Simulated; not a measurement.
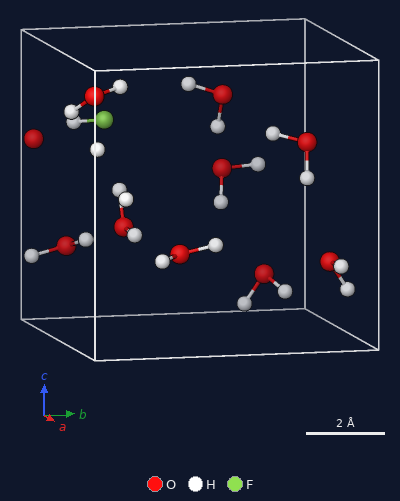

Starting frame of a dynamics run of a periodic cell with 10 H2O + 1 HF at 0.765 g/cm³. It starts from the last geometry of an earlier run, with fresh velocities. The picture is a ball-and-stick view of the simulation cell, seen slightly off an axis.

Level of theory: DFT r2SCAN-D3(BJ), scalar-relativistic, plane waves, PAW.

The input:
```yaml
crystal:
  lattice:
    - [7.572337, 0.0, 0.0]
    - [0.0, 7.572337, 0.0]
    - [0.0, 0.0, 7.572337]
  atoms:
    - { symbol: O, position: [0.110611, 0.67858568, 0.5124511] }
    - { symbol: H, position: [0.10017935, 0.80855583, 0.51982081] }
    - { symbol: H, position: [0.17618172, 0.65782182, 0.40562666] }
    - { symbol: O, position: [0.23304234, 0.79529037, 0.1612093] }
    - { symbol: H, position: [0.34010638, 0.84175282, 0.11419084] }
    - { symbol: H, position: [0.19200179, 0.73710963, 0.05485256] }
    - { symbol: O, position: [0.75483556, 0.06118832, 0.87552966] }
    - { symbol: H, position: [0.69286164, 0.16854004, 0.89531421] }
    - { symbol: H, position: [0.65537179, 0.00640459, 0.80977842] }
    - { symbol: O, position: [0.57300053, 0.85878082, 0.66177043] }
    - { symbol: H, position: [0.62308534, 0.84585547, 0.54518857] }
    - { symbol: H, position: [0.49295074, 0.75932587, 0.68375216] }
    - { symbol: O, position: [1.00668678, 0.04167871, 0.6225971] }
    - { symbol: H, position: [0.95378221, 0.12157617, 0.54586619] }
    - { symbol: H, position: [0.91145036, 0.031867, 0.71484006] }
    - { symbol: O, position: [0.36560628, 0.2657373, 0.36122976] }
    - { symbol: H, position: [0.35688313, 0.25291479, 0.48814958] }
    - { symbol: H, position: [0.50035315, 0.26972364, 0.35199263] }
    - { symbol: O, position: [0.71612141, 0.37306387, 0.31363876] }
    - { symbol: H, position: [0.76221704, 0.48751276, 0.34714371] }
    - { symbol: H, position: [0.80484276, 0.28847634, 0.30397511] }
    - { symbol: O, position: [0.30064687, 0.6319346, 0.79566432] }
    - { symbol: H, position: [0.23615133, 0.63105591, 0.67642169] }
    - { symbol: H, position: [0.30503346, 0.51040688, 0.83724509] }
    - { symbol: O, position: [0.0347626, 0.14953713, 0.25361883] }
    - { symbol: H, position: [0.05968443, 0.02071883, 0.22720814] }
    - { symbol: H, position: [0.15032541, 0.18840432, 0.29004822] }
    - { symbol: O, position: [0.6847747, -0.09007226, 0.26393196] }
    - { symbol: H, position: [0.80885552, -0.08228132, 0.26452412] }
    - { symbol: H, position: [0.65169776, -0.01909993, 0.16098574] }
    - { symbol: F, position: [0.25902253, 0.22515037, 0.71762536] }
    - { symbol: H, position: [0.1574001, 0.1439414, 0.69907502] }
basis:
  ecutwfc: 500.0
kpoints:
  mp_grid: { grid: [1, 1, 1] }
hamiltonian:
  xc: r2scan
  dispersion: d3bj
scf:
  occupations: { method: fermi_dirac, width: 0.05 }
  lower_state_search: "off"
  max_iter: 75
md:
  timestep: 0.75
  n_steps: 40
  ensemble: nvt_nose_hoover
  temperature: 400.0
  initial_velocities: maxwell_boltzmann
  seed: 168888
  nose_hoover: { tau: 3.0, chain_length: 1 }
```

Launched with:
```bash
dft run input.yaml --threads 1 --pin off --max-ram 3072MiB --backend cpu --events-out ev --progress --plain --runs-dir out
```

What does the trajectory do?

Over the second half the temperature averages 403 K (spread ±36 K). The potential energy in the second half lies on average 0.3 meV per atom above the first frame. Root-mean-square distances from the starting positions over the second half, with the common drift of all atoms taken out: H 0.44 Å, O 0.18 Å, F 0.17 Å. The heavy atoms stay within a fraction of a molecule's size of their starting places; so short a run doesn't tell a liquid from a solid. The thermostat's time constant is so short that it disturbs the motion.

Along the run (each row but the first and the last is the mean over the interval that it begins):

| time (fs) | potential energy (meV/atom) | T (K) |
| --- | --- | --- |
| 0.0 | 0.0 | 400 |
| 4.5 | -2.6 | 403 |
| 9.0 | -2.5 | 389 |
| 13.5 | -2.4 | 409 |
| 18.0 | -1.7 | 399 |
| 22.5 | 1.6 | 380 |
| 27.0 | 3.5 | 407 |

The paths of the atoms:

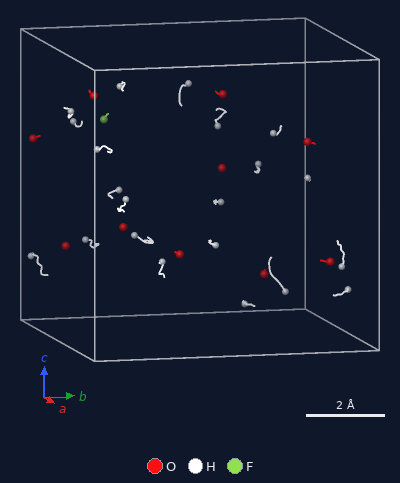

Limits of the set-up: the periodic images lie only 7.6 Å apart, so the values are limited by the cell's size.

Cost: 13 min on 1 thread of AMD EPYC 7B13 (Zen 3) (shared host), peak memory 1.4 GiB.
